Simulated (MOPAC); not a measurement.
# C6H5 (SMILES [c]1ccccc1) at PM3

Aim: the vertical ionisation energy of C6H5 at PM3, from 2 runs. 

The results are computed with MOPAC 23.2.5.

8 further runs of the same task are left out: 8 set aside as unsound or not needed.

## (1) The molecule

C6H5: 11 atoms, total charge 0, spin state doublet. SMILES: `[c]1ccccc1`. The shape was relaxed beforehand at PM3.

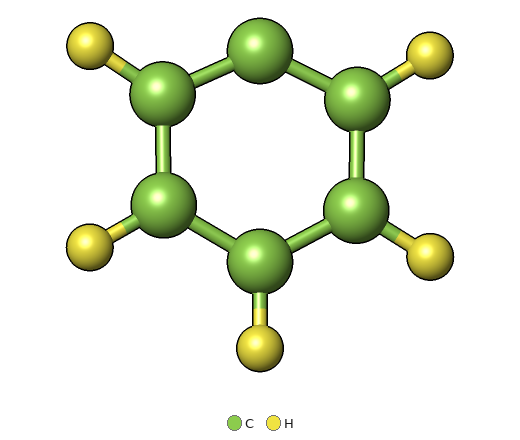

Viewed from a chosen angle; carbon green, hydrogen yellow.

## (2) The harmonic vibrations at PM3

Input file job.mop:

```
THERMO UHF DOUBLET FORCE PM3 AUX(PRECISION=6) THREADS=1
C6H5

C     -0.257434 1    -0.798252 1    -1.264673 1
C      0.244879 1    -1.516851 1    -0.213115 1
C      0.476002 1    -0.769456 1     0.949899 1
C      0.192059 1     0.601780 1     0.963708 1
C     -0.321784 1     1.256909 1    -0.162290 1
C     -0.562601 1     0.534352 1    -1.338952 1
H      0.446133 1    -2.588037 1    -0.285104 1
H      0.876962 1    -1.255012 1     1.844650 1
H      0.376376 1     1.175997 1     1.877650 1
H     -0.534329 1     2.329462 1    -0.122702 1
H     -0.961847 1     0.988933 1    -2.248392 1
```

On the command line:

```
$ mopac job.mop
```

job.out:

```text
MOPAC v23.2.5
PM3 CALCULATION RESULTS
[...]
           Empirical Formula: C6 H5  =    11 atoms
      MOLECULAR POINT GROUP   :   C2v
[...]
 DIPOLE           X         Y         Z       TOTAL
 POINT-CHG.     0.273     0.577     0.000     0.638
 HYBRID         0.065     0.138     0.000     0.152
 SUM            0.338     0.715     0.000     0.790
          GRADIENT NORM =   0.01253
[...]
          ZERO POINT ENERGY      53.839 KCAL/MOL
[...]
 FREQUENCY           340.42         C  5 -- C  6         +24.1% (108.3%)      0.0%
[...]
 FREQUENCY           378.11         C  4 -- C  5         +22.6% ( 90.4%)      0.0%
[...]
 FREQUENCY          3069.63         C  3 -- H  8         +45.0% ( 68.1%)    100.0%
[...]
 FREQUENCY          3076.27         C  5 -- H 10         +30.3% ( 55.8%)    100.0%
[...]
 FREQUENCY          3092.12         C  2 -- H  7         +44.9% ( 68.0%)    100.0%
[...]
 FREQUENCY          3095.01         C  6 -- H 11         +42.2% ( 65.9%)    100.0%
[...]
   TEMP. (K)   PARTITION FUNCTION   H.O.F.    ENTHALPY  HEAT CAPACITY ENTROPY
                                   KCAL/MOL   CAL/MOLE    CAL/K/MOL  CAL/K/MOL
 298.00  VIB.     0.1996D+01                  1080.6566    11.4258     4.9994
         ROT.     0.4239D+05                   888.2803     2.9808    24.1539
         INT.     0.8460D+05                  1968.9369    14.4066    29.1533
         TRA.     0.6546D+27                  1480.4672     4.9680    38.9408
         TOT.                       71.066    3449.4041    19.3746    68.0941
 200.00  VIB.     0.1240D+01                   277.4378     5.1077     1.8149
         ROT.     0.2331D+05                   596.1613     2.9808    22.9652
[...]
           FORCE CONSTANT IN CARTESIAN COORDINATES (Millidynes/A)
    ATOM   CHEMICAL       X               Y               Z
   NUMBER   SYMBOL  FORCE CONSTANT  FORCE CONSTANT  FORCE CONSTANT
      1       C       12.090168        7.371553        1.170033
      2       C       11.875182       11.161514        2.050433
      3       C       11.691705       11.019959        2.122109
      4       C       11.276409       11.458359        2.191668
      5       C       11.106855       11.604808        2.122109
      6       C       12.316607       10.720088        2.050433
      7       H        1.955006        3.962284        0.308578
      8       H        5.144373        0.790470        0.330807
      9       H        1.562959        4.349675        0.327374
     10       H        2.132580        3.802262        0.330807
[...]
 * JOB ENDED NORMALLY *
[...]
```

It took 0.34 s on 1 thread of Arm Neoverse N1, shared host.

## (3) The singlet cation: a single-point energy at PM3

Input file mol.mop:

```
charge=1 disp 1scf singlet pm3 aux(precision=9) threads=1
C6H5

C     -0.257434 1    -0.798252 1    -1.264673 1
C      0.244879 1    -1.516851 1    -0.213115 1
C      0.476002 1    -0.769456 1     0.949899 1
C      0.192059 1     0.601780 1     0.963708 1
C     -0.321784 1     1.256909 1    -0.162290 1
C     -0.562601 1     0.534352 1    -1.338952 1
H      0.446133 1    -2.588037 1    -0.285104 1
H      0.876962 1    -1.255012 1     1.844650 1
H      0.376376 1     1.175997 1     1.877650 1
H     -0.534329 1     2.329462 1    -0.122702 1
H     -0.961847 1     0.988933 1    -2.248392 1
```

On the command line:

```
$ mopac mol.mop
```

mol.out:

```text
MOPAC v23.2.5
PM3 CALCULATION RESULTS
[...]
           Empirical Formula: C6 H5  =    11 atoms
      MOLECULAR POINT GROUP   :   C2v
[...]
     SCF FIELD WAS ACHIEVED
[...]
                              SUM =        299.41174 KCAL/MOL = FINAL HEAT OF FORMATION
          TOTAL ENERGY            =       -775.52212 EV
          ELECTRONIC ENERGY       =      -2989.50813 EV
          CORE-CORE REPULSION     =       2213.98602 EV
          COSMO AREA              =        117.75 SQUARE ANGSTROMS
          COSMO VOLUME            =        106.48 CUBIC ANGSTROMS
          IONIZATION POTENTIAL    =         15.683380 EV
          HOMO LUMO ENERGIES (EV) =        -15.683 -8.992
          NO. OF FILLED LEVELS    =         14
          MOLECULAR WEIGHT        =         77.1055         POINT GROUP:  C2v
[...]
                             CARTESIAN COORDINATES
   1    C       -0.257434000    -0.798252000    -1.264673000
   2    C        0.244879000    -1.516851000    -0.213115000
   3    C        0.476002000    -0.769456000     0.949899000
   4    C        0.192059000     0.601780000     0.963708000
   5    C       -0.321784000     1.256909000    -0.162290000
   6    C       -0.562601000     0.534352000    -1.338952000
   7    H        0.446133000    -2.588037000    -0.285104000
   8    H        0.876962000    -1.255012000     1.844650000
   9    H        0.376376000     1.175997000     1.877650000
  10    H       -0.534329000     2.329462000    -0.122702000
  11    H       -0.961847000     0.988933000    -2.248392000
           Empirical Formula: C6 H5  =    11 atoms
[...]
              NET ATOMIC CHARGES AND DIPOLE CONTRIBUTIONS
  ATOM NO.   TYPE          CHARGE      No. of ELECS.   s-Pop       p-Pop
    1          C           0.396316        3.6037     1.25146     2.35223
    2          C          -0.110837        4.1108     1.18132     2.92952
    3          C           0.016692        3.9833     1.18792     2.79539
    4          C          -0.076483        4.0765     1.19578     2.88070
    5          C           0.016687        3.9833     1.18792     2.79540
    6          C          -0.110837        4.1108     1.18131     2.92952
    7          H           0.192105        0.8079     0.80789
    8          H           0.162227        0.8378     0.83777
    9          H           0.159797        0.8402     0.84020
   10          H           0.162227        0.8378     0.83777
   11          H           0.192106        0.8079     0.80789
 DIPOLE           X         Y         Z       TOTAL
 POINT-CHG.    -0.141    -0.438    -0.697     0.835
 HYBRID        -0.241    -0.749    -1.193     1.429
 SUM           -0.381    -1.187    -1.889     2.264
[...]
 * JOB ENDED NORMALLY *
[...]
```

It took 0.04 s on 1 thread of Arm Neoverse N1, shared host.

## (4) Summary of results

Level: PM3.

| quantity | value |
| --- | --- |
| run 2, PM3: heat of formation | 71.1 kcal/mol |
| run 2, PM3: lowest harmonic wavenumber | 340 cm⁻¹ |
| run 2, PM3: highest harmonic wavenumber | 3095 cm⁻¹ |
| run 2, PM3: zero-point energy | 225.3 kJ/mol |
| singlet cation: total energy | -28.49991 Eh |
| singlet cation: HOMO energy | -15.68 eV |
| singlet cation: LUMO energy | -8.99 eV |
| singlet cation: HOMO–LUMO gap | 6.69 eV |
| singlet cation: heat of formation | 299.4 kcal/mol |
| vertical ionisation energy (to the singlet cation) | 9.902 eV |

**Reading.** The vertical ionisation energy comes to 9.90 eV (955 kJ/mol). Only the singlet of the ionised species was computed; a triplet could lie lower. All 27 modes (run 2, PM3) are real, so the shape is a minimum at this level.
